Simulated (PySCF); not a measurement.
Geometry relaxation, with input and output: PH4 (charge +1)

- system: PH4 (phosphonium), charge +1, SMILES [PH4+]
- method: PBE0-D3(BJ)/ma-def2-SVP geometry optimisation, gas phase (PySCF 2.14.0)

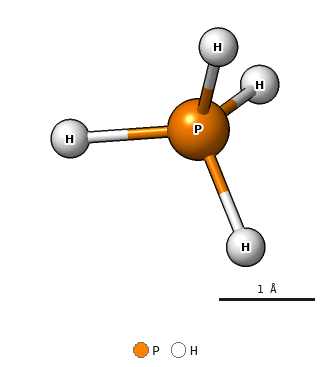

The structure as given in the input (ball-and-stick view, seen at a tilt). Bond lengths as drawn: H–P 1.37 to 1.38 Å.

### Input
```
{"job": {"xc": "PBE0", "basis": "ma-def2-SVP", "d3": "d3bj", "grid": 1, "kind": "geom"}, "charge": 1, "multiplicity": 1}
P      0.003315     0.000326    -0.006027
H     -0.734832    -0.859506    -0.784634
H      0.335478    -0.618415     1.176308
H     -0.736837     1.128729     0.256302
H      1.150120     0.354571    -0.676319
```

The first line tells a small driver script what to run in PySCF; the rest is the geometry in Å.

Run as:
```bash
OMP_NUM_THREADS=1 python <driver script> task.json out
```

### Log
```
step   0  E = -343.20272590  max force = 0.014307
step   1  E = -343.20472480  max force = 0.003083
step   2  E = -343.20483400  max force = 0.000243
step   3  E = -343.20483470  max force = 0.000012
optimisation converged
```

### Trajectory as extended XYZ (Å, eV, eV/Å), 4 frames, from step=0 to step=3
```
5
Properties=species:S:1:pos:R:3:forces:R:3 step=0 energy=-9339.02186
P     0.0033    0.0003   -0.0060    0.0020   0.0025  -0.0047
H    -0.7348   -0.8595   -0.7846   -0.4615  -0.5432  -0.4836
H     0.3355   -0.6184    1.1763    0.2022  -0.3845   0.7357
H    -0.7368    1.1287    0.2563   -0.4690   0.7081   0.1743
H     1.1501    0.3546   -0.6763    0.7264   0.2171  -0.4217
5
Properties=species:S:1:pos:R:3:forces:R:3 step=1 energy=-9339.07625
P     0.0035    0.0011   -0.0069   -0.0001  -0.0007   0.0012
H    -0.7575   -0.8863   -0.8078    0.0984   0.1158   0.1041
H     0.3442   -0.6366    1.2119   -0.0445   0.0827  -0.1585
H    -0.7597    1.1637    0.2658    0.0996  -0.1504  -0.0363
H     1.1867    0.3639   -0.6973   -0.1534  -0.0474   0.0895
5
Properties=species:S:1:pos:R:3:forces:R:3 step=2 energy=-9339.07922
P     0.0035    0.0011   -0.0069    0.0000   0.0003  -0.0001
H    -0.7540   -0.8813   -0.8035    0.0077   0.0096   0.0085
H     0.3419   -0.6333    1.2057   -0.0039   0.0066  -0.0125
H    -0.7550    1.1581    0.2639    0.0086  -0.0120  -0.0033
H     1.1808    0.3612   -0.6936   -0.0125  -0.0044   0.0074
5
Properties=species:S:1:pos:R:3:forces:R:3 step=3 energy=-9339.07924
P     0.0035    0.0011   -0.0068    0.0000   0.0000   0.0000
H    -0.7542   -0.8805   -0.8031   -0.0005   0.0000  -0.0001
H     0.3412   -0.6330    1.2053   -0.0003  -0.0001   0.0003
H    -0.7538    1.1582    0.2634    0.0003   0.0006  -0.0002
H     1.1806    0.3599   -0.6932    0.0005  -0.0005  -0.0001
```

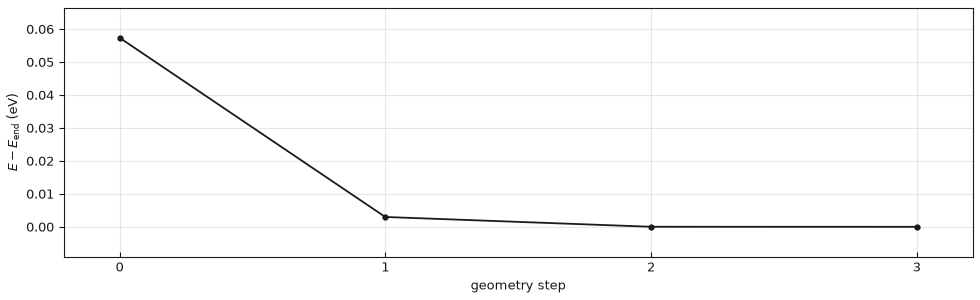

Progress of the relaxation, step by step (steps are counted from 0).

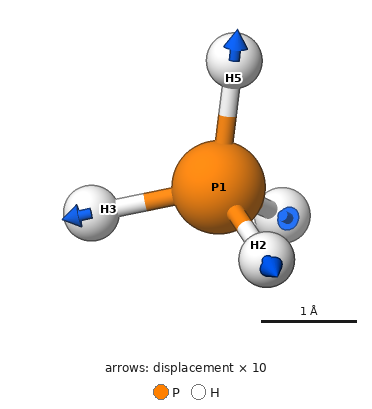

The starting structure with the displacements as blue arrows, magnified 10 times (ball-and-stick view, seen at a tilt). The two geometries are laid on each other by the best rigid fit. After 3 geometry steps the energy has fallen by 0.057 eV. Largest force component: 0.74 eV/Å at the start, 0.0006 eV/Å at the end. The largest moves after the best rigid fit, 0.035 Å, are those of H4 and H5. By element the largest moves are H 0.035 Å, P 0.001 Å. Among the contacts that change: P1–H2 1.375 → 1.409 Å, P1–H3 1.375 → 1.409 Å. (Atoms are counted from 1 in the order of the input.)

### Summary

| quantity | value |
| --- | --- |
| outcome | converged |
| total energy | −343.204835 hartree |
| point group | Td |
| hardware | 1 CPU thread, shared host |
| wall time | 1.3 s |
| peak memory | 0.25 GiB |

Hardware used: one thread of Intel Xeon Platinum 8581C. The machine was shared with other jobs.
